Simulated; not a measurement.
# RbPO3: one candidate structure, part 2 of 3

Aim: relax RbPO3 from this start, KIO3 type (R3m, No. 160), and see where it ends.

DFT PBE, scalar-relativistic, plane waves, PAW.

**3. Rough relaxation on the coarse mesh**

Contents of input.yaml:

```yaml
crystal:
  lattice:
    - [3.017708923, 1.742275059, 2.5146630326]
    - [-3.017708923, 1.742275059, 2.5146630326]
    - [0.0, -3.4845501181, 2.5146630326]
  atoms:
    - { symbol: Rb, position: [0.0093, 0.0093, 0.0093] }
    - { symbol: P, position: [0.5, 0.5, 0.5] }
    - { symbol: O, position: [0.5442, 0.1072, 0.5442] }
    - { symbol: O, position: [0.5442, 0.5442, 0.1072] }
    - { symbol: O, position: [0.1072, 0.5442, 0.5442] }
basis:
  ecutwfc: 420
kpoints:
  mp_grid: { grid: [6, 6, 6] }
hamiltonian:
  xc: pbe
scf:
  occupations: { method: gaussian, width: 0.1 }
  lower_state_search: "off"
output:
  forces: true
  stress: true
  eigenvalues: true
relax:
  adjacent_minimum: "off"
  f_tol: 0.04
  max_steps: 70
  cell: { stress_tol: 0.4 }
```

Run with:

```sh
$ dft run input.yaml --threads 1 --pin off --max-ram 2560MiB --backend cpu --events-out ev --progress --plain --runs-dir out
```

Standard output:

```text
Warning: RAYON_NUM_THREADS=1 ignored (pool sized by the plan → 1); use --threads N
Engine: dft, x86_64-unknown-linux-gnu
Pseudopotentials: kind: paw
Pseudopotential: Rb, paw, valence charge 9, recommended cutoff 420 eV (normal), Rb.paw
Pseudopotential: P, paw, valence charge 5, recommended cutoff 420 eV (normal), P.paw
Pseudopotential: O, paw, valence charge 6, recommended cutoff 420 eV (normal), O.paw
Functional definition: PBE
  parameter kappa = 0.804
  parameter beta = 0.06672455060314922
  exchange = pbe_x(kappa = kappa, mu = beta*pi^2/3)
  correlation = pbe_c(beta = beta)
Crystal: 5 atoms, lattice volume = 79.328 Å³
Basis set: ecut = 420 eV, 1551 PW (Γ), exchange–correlation on 60×60×60 points (8 copies of the dense FFT grid, shifted against one another)
Bands: 21, of which v1, the nominal top of the filled ones, is band 16 counted from 1 (15 counted from 0)
Symmetry: 6 space group operations
Space group: R3m (ITA 160), of the structure as read, at distance tolerance 4.3e-5 Å
k-points: 32 of 216 (time reversal used)
Non-local potential: Rb, projectors of the file, l = 0: 3, l = 1: 2, l = 2: 2
Non-local potential: P, projectors of the file, l = 0: 2, l = 1: 2, l = 2: 2
Non-local potential: O, projectors of the file, l = 0: 2, l = 1: 2, l = 2: 1
PAW form: soft (Blöchl's): semilocal exchange-correlation on the pseudo side does not see the compensation charge
PAW one-centre angular grid: Rb, 110 points (default); XC on 64 Gauss nodes
PAW one-centre angular grid: P, 110 points (default); XC on 64 Gauss nodes
PAW one-centre angular grid: O, 110 points (default); XC on 64 Gauss nodes
Initial density: superposition of atomic densities (neutral atoms: chi_scale 0, normalization atom), corrected by the library's trained network
Initial wavefunctions: pseudopotential atomic-orbital guess
Functional: x = pbe(κ = 0.804, μ = 0.2195149727645171), c = pbe(β = 0.06672455060314922)
SCF iter   1: F=—  HF=-5724.348305 eV  |F-HF|=—  |Δ(HF+E_count)|=         —  Δρ=5.35e-3  dr2=1.27e-2  ethr=1.77e-3  ⟨swp⟩=6.3  Hψ=3812  notcnv=0
preconditioner: auto → LDOS  [metal: Δε(μ)=0.047 eV  Ē_g=14.194 eV  σ=0.100 eV  W_gap=0.25  n_scr=18 (ndim 8)  ℏωp=23.6 eV  f_vac=0.015  D(μ)=2.50/eV (n_scr^D=18)  β→1.0]
SCF iter   2: F=—  HF=-5724.345929 eV  |F-HF|=—  |Δ(HF+E_count)|=   2.38e-3  Δρ=1.88e-3  dr2=1.76e-3  ethr=3.98e-5  ⟨swp⟩=3.1  Hψ=1637  notcnv=0
SCF iter   3: F=—  HF=-5724.345586 eV  |F-HF|=—  |Δ(HF+E_count)|=   3.42e-4  Δρ=4.28e-4  dr2=1.28e-4  ethr=5.51e-6  ⟨swp⟩=2.0  Hψ=1039  notcnv=0
SCF iter   4: F=—  HF=-5724.345568 eV  |F-HF|=—  |Δ(HF+E_count)|=   1.81e-5  Δρ=9.33e-5  dr2=5.99e-6  ethr=4.01e-7  ⟨swp⟩=2.5  Hψ=1148  notcnv=0
SCF iter   5: F=—  HF=-5724.345636 eV  |F-HF|=—  |Δ(HF+E_count)|=   6.82e-5  Δρ=2.36e-5  dr2=2.86e-7  ethr=1.87e-8  ⟨swp⟩=2.7  Hψ=1207  notcnv=0
SCF iter   6: F=-5724.345636 eV  HF=-5724.345636 eV  |F-HF|=1.19e-8  |Δ(HF+E_count)|=   9.40e-8  Δρ=5.01e-6  dr2=8.11e-9  ethr=3.13e-10  ⟨swp⟩=9.5  Hψ=3594  notcnv=0
SCF 1 converged in 6 iterations: F = -5724.345636 eV  dr2 = 8.11e-9
relax step   1: F+E_penalty+E_count = -5724.34563639 eV  Δ(F+E_penalty+E_count) = +0.000e0 eV  max|allowed force component| = 7.966e0 eV/Å  Δτ_max = 0.0000 Å  P = -12.133 GPa  Ω = 79.328 Å³  (6 SCF iters, dr2 threshold 1.00e-7 eV, accepted)
Crystal: 5 atoms, lattice volume = 78.182 Å³
Basis set: ecut = 420 eV, 1539 PW (Γ), exchange–correlation on 60×60×60 points (8 copies of the dense FFT grid, shifted against one another)
Initial density: handed on by an earlier stage of this run
Initial wavefunctions: those handed on with the density
iter 1 solved again at ethr=4.91e-4 eV; its pass at ethr=3.10e-3 eV (dr2=1.57e-1 eV) is discarded
SCF iter   1: F=—  HF=-5725.578543 eV  |F-HF|=—  |Δ(HF+E_count)|=         —  Δρ=1.61e-2  dr2=1.71e-1  ethr=4.91e-4  ⟨swp⟩=1.4  Hψ=4532  notcnv=0
eigensolver tolerance schedule calibrated: the retry pair's looser diagonalisation under-reported the residual by θ = 0.08 (0.10/decade); ethr = c·dr2/N_el runs at the constant in force after the calibration composes with the one it found (an armed cap, an earlier calibration), c = 9.5e-2
preconditioner: auto → Resta (q_TF=auto, 2.351 Å⁻¹)  ε∞=3.6  [insulator: Δε(μ)=0.228 eV  Ē_g=14.609 eV  σ=0.100 eV  W_gap=0.71  n_scr=18 (ndim 8)  ℏωp=23.8 eV  f_vac=0.010  D(μ)=0.24/eV (n_scr^D=0)  ε∞_Penn≈3.6]
SCF iter   2: F=—  HF=-5725.542199 eV  |F-HF|=—  |Δ(HF+E_count)|=   3.63e-2  Δρ=7.78e-3  dr2=2.99e-2  ethr=4.91e-4  ⟨swp⟩=2.3  Hψ=1215  notcnv=0
SCF iter   3: F=—  HF=-5725.537026 eV  |F-HF|=—  |Δ(HF+E_count)|=   5.17e-3  Δρ=3.58e-3  dr2=8.33e-3  ethr=8.87e-5  ⟨swp⟩=2.0  Hψ=1104  notcnv=0
SCF iter   4: F=—  HF=-5725.535721 eV  |F-HF|=—  |Δ(HF+E_count)|=   1.30e-3  Δρ=8.58e-4  dr2=4.98e-4  ethr=2.47e-5  ⟨swp⟩=2.5  Hψ=1143  notcnv=0
SCF iter   5: F=—  HF=-5725.535930 eV  |F-HF|=—  |Δ(HF+E_count)|=   2.09e-4  Δρ=1.51e-4  dr2=1.60e-5  ethr=1.48e-6  ⟨swp⟩=2.6  Hψ=1253  notcnv=0
SCF iter   6: F=—  HF=-5725.535942 eV  |F-HF|=—  |Δ(HF+E_count)|=   1.26e-5  Δρ=4.77e-5  dr2=1.28e-6  ethr=4.76e-8  ⟨swp⟩=2.0  Hψ=1072  notcnv=0
SCF iter   7: F=-5725.535943 eV  HF=-5725.535943 eV  |F-HF|=3.81e-8  |Δ(HF+E_count)|=   6.94e-7  Δρ=7.49e-6  dr2=3.20e-8  ethr=1.48e-9  ⟨swp⟩=8.9  Hψ=3805  notcnv=0
SCF 2 converged in 7 iterations: F = -5725.535943 eV  dr2 = 3.20e-8
relax step   2: F+E_penalty+E_count = -5725.53594289 eV  Δ(F+E_penalty+E_count) = -1.190e0 eV  max|allowed force component| = 6.570e0 eV/Å  Δτ_max = 0.1944 Å  P = -11.557 GPa  Ω = 78.182 Å³  energy of the carried Pulay correction = +3.332e-3 eV  (7 SCF iters, dr2 threshold 5.00e-7 eV, accepted)
Crystal: 5 atoms, lattice volume = 76.827 Å³
Basis set: ecut = 420 eV, 1503 PW (Γ), exchange–correlation on 60×60×60 points (8 copies of the dense FFT grid, shifted against one another)
iter 1 solved again at ethr=2.08e-3 eV; its pass at ethr=3.10e-3 eV (dr2=6.67e-1 eV) is discarded
SCF iter   1: F=—  HF=-5727.467906 eV  |F-HF|=—  |Δ(HF+E_count)|=         —  Δρ=3.87e-2  dr2=6.68e-1  ethr=2.08e-3  ⟨swp⟩=1.1  Hψ=4394  notcnv=0
preconditioner: auto → Resta (q_TF=auto, 2.358 Å⁻¹)  ε∞=3.2  [insulator: Δε(μ)=1.844 eV  Ē_g=16.000 eV  σ=0.100 eV  W_gap=1.00  n_scr=18 (ndim 8)  ℏωp=24.0 eV  f_vac=0.015  D(μ)=0.00/eV (n_scr^D=0)  ε∞_Penn≈3.2]
SCF iter   2: F=—  HF=-5727.293903 eV  |F-HF|=—  |Δ(HF+E_count)|=   1.74e-1  Δρ=1.38e-2  dr2=7.48e-2  ethr=2.08e-3  ⟨swp⟩=3.1  Hψ=1250  notcnv=0
SCF iter   3: F=—  HF=-5727.280465 eV  |F-HF|=—  |Δ(HF+E_count)|=   1.34e-2  Δρ=6.46e-3  dr2=1.52e-2  ethr=2.34e-4  ⟨swp⟩=2.5  Hψ=1311  notcnv=0  defer=10
SCF iter   4: F=—  HF=-5727.278779 eV  |F-HF|=—  |Δ(HF+E_count)|=   1.69e-3  Δρ=1.15e-3  dr2=7.77e-4  ethr=4.75e-5  ⟨swp⟩=2.2  Hψ=974  notcnv=0  defer=10
SCF iter   5: F=—  HF=-5727.278748 eV  |F-HF|=—  |Δ(HF+E_count)|=   3.10e-5  Δρ=2.47e-4  dr2=4.73e-5  ethr=2.43e-6  ⟨swp⟩=3.1  Hψ=1273  notcnv=0  defer=10
SCF iter   6: F=—  HF=-5727.278887 eV  |F-HF|=—  |Δ(HF+E_count)|=   1.39e-4  Δρ=1.09e-4  dr2=6.21e-6  ethr=1.48e-7  ⟨swp⟩=2.0  Hψ=1078  notcnv=0  defer=20
SCF iter   7: F=-5727.278886 eV  HF=-5727.278886 eV  |F-HF|=1.21e-7  |Δ(HF+E_count)|=   9.97e-7  Δρ=2.14e-5  dr2=2.67e-7  ethr=1.56e-9  ⟨swp⟩=11.2  Hψ=4350  notcnv=0
SCF 3 converged in 7 iterations: F = -5727.278886 eV  dr2 = 2.67e-7
relax step   3: F+E_penalty+E_count = -5727.27888626 eV  Δ(F+E_penalty+E_count) = -1.743e0 eV  max|allowed force component| = 2.309e0 eV/Å  Δτ_max = 0.1948 Å  P = +4.122 GPa  Ω = 76.827 Å³  energy of the carried Pulay correction = +7.334e-3 eV  (7 SCF iters, dr2 threshold 5.00e-7 eV, accepted)
[... from here on, the SCF cycles and remarks between the steps are left out ...]
relax step   4: F+E_penalty+E_count = -5727.69908401 eV  Δ(F+E_penalty+E_count) = -4.202e-1 eV  max|allowed force component| = 8.962e-1 eV/Å  Δτ_max = 0.1906 Å  P = -0.074 GPa  Ω = 84.214 Å³  energy of the carried Pulay correction = -1.369e-2 eV  (7 SCF iters, dr2 threshold 5.00e-7 eV, accepted)
relax step   5: F+E_penalty+E_count = -5727.81027061 eV  Δ(F+E_penalty+E_count) = -1.112e-1 eV  max|allowed force component| = 1.127e0 eV/Å  Δτ_max = 0.1566 Å  P = +4.115 GPa  Ω = 87.474 Å³  energy of the carried Pulay correction = -2.237e-2 eV  (7 SCF iters, dr2 threshold 5.00e-7 eV, accepted)
relax step   6: F+E_penalty+E_count = -5727.86766697 eV  Δ(F+E_penalty+E_count) = -5.740e-2 eV  max|allowed force component| = 1.954e-1 eV/Å  Δτ_max = 0.0648 Å  P = +0.758 GPa  Ω = 89.464 Å³  energy of the carried Pulay correction = -2.751e-2 eV  (6 SCF iters, dr2 threshold 5.00e-7 eV, accepted)
relax step   7: F+E_penalty+E_count = -5727.87514252 eV  Δ(F+E_penalty+E_count) = -7.476e-3 eV  max|allowed force component| = 7.596e-2 eV/Å  Δτ_max = 0.0219 Å  P = -0.041 GPa  Ω = 91.081 Å³  energy of the carried Pulay correction = -3.160e-2 eV  (6 SCF iters, dr2 threshold 5.00e-7 eV, accepted)
relax step   8: F+E_penalty+E_count = -5727.87649328 eV  Δ(F+E_penalty+E_count) = -1.351e-3 eV  max|allowed force component| = 2.951e-2 eV/Å  Δτ_max = 0.0027 Å  P = -0.168 GPa  Ω = 91.657 Å³  energy of the carried Pulay correction = -3.304e-2 eV  (5 SCF iters, dr2 threshold 5.00e-7 eV, accepted)
relax step   9: F+E_penalty+E_count = -5727.96821892 eV  Δ(F+E_penalty+E_count) = -9.173e-2 eV  max|allowed force component| = 2.501e-2 eV/Å  Δτ_max = 0.0000 Å  P = +1.215 GPa  Ω = 91.657 Å³  stress off target by 2.36e0 GPa  SCF on the basis re-selected at this cell (its energy is not comparable with the rows above)  (6 SCF iters)
relax step  10: F+E_penalty+E_count = -5727.99676691 eV  Δ(F+E_penalty+E_count) = -2.855e-2 eV  max|allowed force component| = 9.389e-2 eV/Å  Δτ_max = 0.0199 Å  P = +0.805 GPa  Ω = 94.775 Å³  energy of the carried Pulay correction = -9.011e-3 eV  (6 SCF iters, dr2 threshold 5.00e-7 eV, accepted)
relax step  11: F+E_penalty+E_count = -5727.98670155 eV  Δ(F+E_penalty+E_count) = +1.007e-2 eV  max|allowed force component| = 4.991e-1 eV/Å  Δτ_max = 0.0297 Å  P = +0.163 GPa  Ω = 98.682 Å³  energy of the carried Pulay correction = -2.407e-2 eV  (6 SCF iters, dr2 threshold 5.00e-7 eV, accepted)
relax step  12: F+E_penalty+E_count = -5727.98468613 eV  Δ(F+E_penalty+E_count) = +2.015e-3 eV  max|allowed force component| = 2.583e-1 eV/Å  Δτ_max = 0.0336 Å  P = -0.512 GPa  Ω = 100.518 Å³  energy of the carried Pulay correction = -3.281e-2 eV  (6 SCF iters, dr2 threshold 5.00e-7 eV, accepted)
relax step  13: F+E_penalty+E_count = -5727.98719888 eV  Δ(F+E_penalty+E_count) = -2.513e-3 eV  max|allowed force component| = 4.863e-2 eV/Å  Δτ_max = 0.0325 Å  P = +0.028 GPa  Ω = 100.928 Å³  energy of the carried Pulay correction = -3.481e-2 eV  (6 SCF iters, dr2 threshold 5.00e-7 eV, accepted)
relax step  14: F+E_penalty+E_count = -5727.99118344 eV  Δ(F+E_penalty+E_count) = -3.985e-3 eV  max|allowed force component| = 2.377e-2 eV/Å  Δτ_max = 0.0160 Å  P = -0.029 GPa  Ω = 100.313 Å³  energy of the carried Pulay correction = -3.169e-2 eV  (6 SCF iters, dr2 threshold 1.48e-7 eV, accepted)
relax step  15: F+E_penalty+E_count = -5728.03768521 eV  Δ(F+E_penalty+E_count) = -4.650e-2 eV  max|allowed force component| = 2.192e-2 eV/Å  Δτ_max = 0.0000 Å  P = +0.213 GPa  Ω = 100.313 Å³  stress off target by 7.80e-1 GPa  SCF on the basis re-selected at this cell (its energy is not comparable with the rows above)  (6 SCF iters)
relax step  16: F+E_penalty+E_count = -5728.04345318 eV  Δ(F+E_penalty+E_count) = -5.768e-3 eV  max|allowed force component| = 5.655e-2 eV/Å  Δτ_max = 0.0106 Å  P = +0.243 GPa  Ω = 101.545 Å³  energy of the carried Pulay correction = -3.095e-3 eV  (6 SCF iters, dr2 threshold 5.00e-7 eV, accepted)
relax step  17: F+E_penalty+E_count = -5728.04213327 eV  Δ(F+E_penalty+E_count) = +1.320e-3 eV  max|allowed force component| = 6.820e-2 eV/Å  Δτ_max = 0.0145 Å  P = +0.178 GPa  Ω = 102.812 Å³  energy of the carried Pulay correction = -6.552e-3 eV  (6 SCF iters, dr2 threshold 2.00e-7 eV, accepted)
relax step  18: F+E_penalty+E_count = -5728.04227422 eV  Δ(F+E_penalty+E_count) = -1.410e-4 eV  max|allowed force component| = 4.673e-2 eV/Å  Δτ_max = 0.0004 Å  P = +0.129 GPa  Ω = 102.793 Å³  energy of the carried Pulay correction = -6.495e-3 eV  (4 SCF iters, dr2 threshold 2.91e-7 eV, accepted)
relax step  19: F+E_penalty+E_count = -5728.04164741 eV  Δ(F+E_penalty+E_count) = +6.268e-4 eV  max|allowed force component| = 3.206e-3 eV/Å  Δτ_max = 0.0032 Å  P = -0.005 GPa  Ω = 103.046 Å³  energy of the carried Pulay correction = -7.194e-3 eV  (5 SCF iters, dr2 threshold 1.36e-7 eV, accepted)
iter 1 solved again at ethr=9.89e-8 eV; its pass at ethr=3.10e-3 eV (dr2=3.17e-5 eV) is discarded
SCF iter   1: F=—  HF=-5728.052491 eV  |F-HF|=—  |Δ(HF+E_count)|=         —  Δρ=3.64e-4  dr2=1.88e-5  ethr=9.89e-8  ⟨swp⟩=4.7  Hψ=6614  notcnv=0
preconditioner: auto → Resta (q_TF=auto, 2.245 Å⁻¹)  ε∞=3.0  [insulator: Δε(μ)=3.288 eV  Ē_g=14.156 eV  σ=0.100 eV  W_gap=1.00  n_scr=20 (ndim 8)  ℏωp=20.0 eV  f_vac=0.147  D(μ)=0.00/eV (n_scr^D=0)  ε∞_Penn≈3.0]
SCF iter   2: F=—  HF=-5728.052688 eV  |F-HF|=—  |Δ(HF+E_count)|=   1.97e-4  Δρ=1.79e-4  dr2=4.91e-6  ethr=5.89e-8  ⟨swp⟩=2.0  Hψ=1110  notcnv=0
SCF iter   3: F=—  HF=-5728.052782 eV  |F-HF|=—  |Δ(HF+E_count)|=   9.36e-5  Δρ=5.91e-5  dr2=8.15e-7  ethr=1.54e-8  ⟨swp⟩=2.0  Hψ=970  notcnv=0
SCF iter   4: F=—  HF=-5728.052795 eV  |F-HF|=—  |Δ(HF+E_count)|=   1.33e-5  Δρ=5.01e-6  dr2=1.27e-8  ethr=2.55e-9  ⟨swp⟩=2.0  Hψ=1175  notcnv=0
SCF iter   5: F=-5728.052795 eV  HF=-5728.052795 eV  |F-HF|=4.97e-10  |Δ(HF+E_count)|=   2.06e-8  Δρ=6.43e-7  dr2=5.49e-10  ethr=1.00e-11  ⟨swp⟩=8.0  Hψ=3336  notcnv=0
SCF 20 converged in 5 iterations: F = -5728.052795 eV  dr2 = 5.49e-10
relax step  20: F+E_penalty+E_count = -5728.05279491 eV  Δ(F+E_penalty+E_count) = -1.115e-2 eV  max|allowed force component| = 2.785e-3 eV/Å  Δτ_max = 0.0000 Å  P = +0.072 GPa  Ω = 103.046 Å³  stress off target by 3.24e-1 GPa  SCF on the basis re-selected at this cell (its energy is not comparable with the rows above)  (5 SCF iters)
basis re-selected at this cell: Δ(F+E_penalty+E_count) = -1.115e-2 eV, ΔP = +0.076 GPa vs the last step (what re-selecting the basis moved, of the pressure what is left beyond the Pulay correction that the steps carried, after the strain that the cell walked since its last selection, with what the two solves' SCF thresholds leave and, on support functions, any second-order correction that the steps lacked; it is no measure of the basis error at this ecutwfc). This SCF's stress stands 3.24e-1 GPa from its target on what of the cell is left free (relax.cell.stress_tol is 4.00e-1 GPa) and its largest allowed force component is 2.79e-3 eV/Å (relax.f_tol is 4.00e-2 eV/Å): within both
SCF converged after 5 iterations
Free energy (F): -5728.052795 eV
Harris-Foulkes:  -5728.052795 eV  (|F-HF|=4.97e-10)
Internal energy: -5728.052795 eV  (E = F + TS)
E sigma→0 (E₀):  -5728.052795 eV
Fermi energy:    2.921301 eV
--- Per-component energies (eV) ---
  E_band       = -213.465491
  E_kinetic    = 796.372663
  E_local      = -2159.148068  (includes V_loc(G=0)·N_el)
  E_nonlocal   = 348.703016
  E_hartree    = 717.123730
  E_xc         = -415.206141
  E_vxc        = -482.039310  (∫ρ·V_xc dr)
  E_paw        = -3661.419278  (= ΣΔE_a)
  E_vpaw       = -151.608213  (= ΣTr[D̂ρ^β])
  E_aug_tail   = 0.007330  (compensation charges beyond the density's cutoff)
  E_ewald      = -1354.486047
  E_smearing   = -0.000000  (= −TS)
  E_closure    = -0.000000  (closes the sum)
  Σ components = -5728.052795   (vs F -5728.052795, Δ=0.00e0)
--- Forces (eV/Å), atoms counted from 1 ---
  atom   1  Rb    -0.00000000    -0.00000000     0.00278451
  atom   2  P     -0.00000000    -0.00000000     0.00255703
  atom   3  O      0.00054385    -0.00031399    -0.00178181
  atom   4  O     -0.00000000     0.00062798    -0.00178181
  atom   5  O     -0.00054385    -0.00031399    -0.00178181
  max |Σ_I F_I| component: 3.89e-6 eV/Å
--- Stress (GPa, compression-positive) ---
       -0.054479      -0.000000      -0.000000
       -0.000000      -0.054479      -0.000000
       -0.000000      -0.000000       0.324110
  P = ⅓ Tr σ = 0.0717 GPa (0.717 kbar)
--- Band table (eV; the first three rows and the last of 32) ---
  k-point 0: bands = ["-22.6996", "-18.3039", "-16.2582", "-16.2582", "-6.8680", "-6.7725", "-6.7725", "-4.8708", "-2.6588", "-2.6588", "-2.2201", "-0.3612", "-0.3612", "-0.2180", "-0.2180", "1.1398", "4.5648", "6.3481", "9.3843", "9.3843", "10.0215"]
  k-point 1: bands = ["-22.6979", "-18.3002", "-16.2672", "-16.2572", "-6.8803", "-6.7778", "-6.7769", "-4.8437", "-2.6510", "-2.6312", "-2.2874", "-0.4470", "-0.3927", "-0.2165", "-0.1665", "1.1053", "4.8407", "6.4284", "9.4339", "9.5387", "10.0291"]
  k-point 2: bands = ["-22.6944", "-18.2926", "-16.2852", "-16.2553", "-6.9053", "-6.7884", "-6.7856", "-4.7835", "-2.6498", "-2.5732", "-2.4054", "-0.6159", "-0.4566", "-0.2139", "-0.0580", "1.0359", "5.4430", "6.5977", "9.2751", "9.9024", "10.2392"]
  k-point 31: bands = ["-22.6836", "-18.2496", "-16.2946", "-16.2946", "-7.0297", "-6.8967", "-6.8967", "-4.8850", "-2.8971", "-2.4617", "-2.4617", "-0.5314", "-0.5314", "0.1498", "0.1498", "1.2779", "6.6285", "7.1326", "10.1019", "10.1019", "10.2079"]
--- Relaxed structure (17 steps of the walk, 17 accepted, 3 SCFs on fresh bases) ---
  F+E_penalty+E_count = -5728.05279491 eV   max|allowed force component| = 2.785e-3 eV/Å   (the final SCF, on the basis selected at the relaxed cell)
  cell:  # Å, volume = 103.0458 Å³
    - [3.0919032411512086, 1.785111168566303, 3.111628264880098]
    - [-3.0919032411512086, 1.785111168566303, 3.111628264880098]
    - [-2.259966251553729e-17, -3.5702223371944766, 3.1116282648446036]
  atoms:
    - { symbol: Rb, position: [-0.018711259681851153, -0.018711259681851156, -0.018711259681851163] }
    - { symbol: P, position: [0.43419010578800415, 0.43419010578800415, 0.43419010578800404] }
    - { symbol: O, position: [0.5695464535668449, 0.15032824676015716, 0.5695464535668449] }
    - { symbol: O, position: [0.5695464535668449, 0.5695464535668449, 0.150328246760157] }
    - { symbol: O, position: [0.15032824676015716, 0.5695464535668449, 0.5695464535668449] }
```

Run time: 51 s. Hardware: 1 thread of AMD EPYC 9R45 (Zen 5), shared host; peak memory 0.47 GiB.

Relaxation path:

| step | E - E(step 1) (eV/cell) | largest force component (eV/Å) | pressure (GPa) | volume (Å³) |
| --- | --- | --- | --- | --- |
| 1 | 0.0000 | 7.9661 | -12.13 | 79.33 |
| 2 | -1.1903 | 6.5702 | -11.56 | 78.18 |
| 3 | -2.9333 | 2.3092 | 4.12 | 76.83 |
| 4 | -3.3534 | 0.8962 | -0.07 | 84.21 |
| 5 | -3.4646 | 1.1266 | 4.12 | 87.47 |
| 6 | -3.5220 | 0.1954 | 0.76 | 89.46 |
| 7 | -3.5295 | 0.0760 | -0.04 | 91.08 |
| 8 | -3.5309 | 0.0295 | -0.17 | 91.66 |
| 9 | -3.6226 | 0.0250 | 1.22 | 91.66 |
| 10 | -3.6511 | 0.0939 | 0.81 | 94.78 |
| 11 | -3.6411 | 0.4991 | 0.16 | 98.68 |
| 12 | -3.6390 | 0.2583 | -0.51 | 100.52 |
| 13 | -3.6416 | 0.0486 | 0.03 | 100.93 |
| 14 | -3.6455 | 0.0238 | -0.03 | 100.31 |
| 15 | -3.6920 | 0.0219 | 0.21 | 100.31 |
| 16 | -3.6978 | 0.0565 | 0.24 | 101.55 |
| 17 | -3.6965 | 0.0682 | 0.18 | 102.81 |
| 18 | -3.6966 | 0.0467 | 0.13 | 102.79 |
| 19 | -3.6960 | 0.0032 | 0.00 | 103.05 |
| 20 | -3.7072 | 0.0028 | 0.07 | 103.05 |

Step 1 is the start. Steps 9, 15, 20 each repeat the geometry before them on a plane-wave basis chosen anew, so the energy can jump there without any move. The walk judges its steps with a correction for the finite basis (Pulay term) that this column leaves out, so accepted steps can climb here and lower ones be refused.

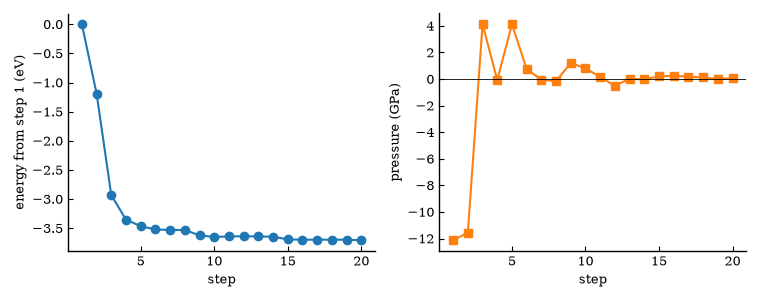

Energy and pressure along the relaxation.

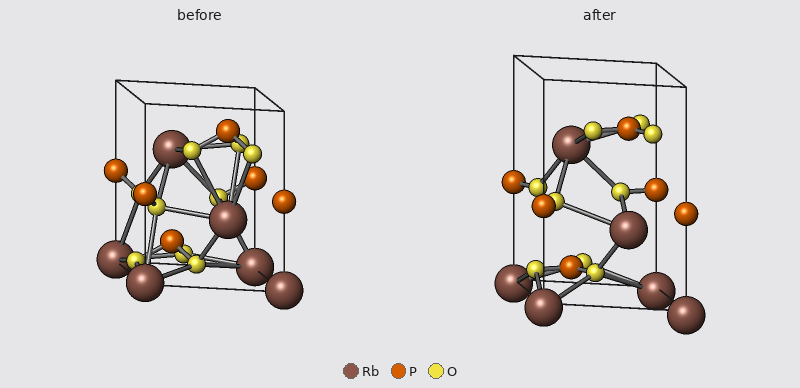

The structure before (left) and after (right) the relaxation, drawn at the same scale.

Lengths and angles in the start's conventional setting:

|  | before | after | change |
| --- | --- | --- | --- |
| a (Å) | 6.035 | 6.184 | +2.5 % |
| b (Å) | 6.035 | 6.184 | +2.5 % |
| c (Å) | 7.544 | 9.335 | +23.7 % |
| volume (Å³/atom) | 15.87 | 20.61 | +29.9 % |
| shortest distance (Å) | 1.704 | 1.497 | -12.1 % |
| space group (0.01 Å) | R3m | R3m | same |

The run keeps the 6 symmetry operations of the start, so it could not have lowered the symmetry.

[end of part 2 of 3]
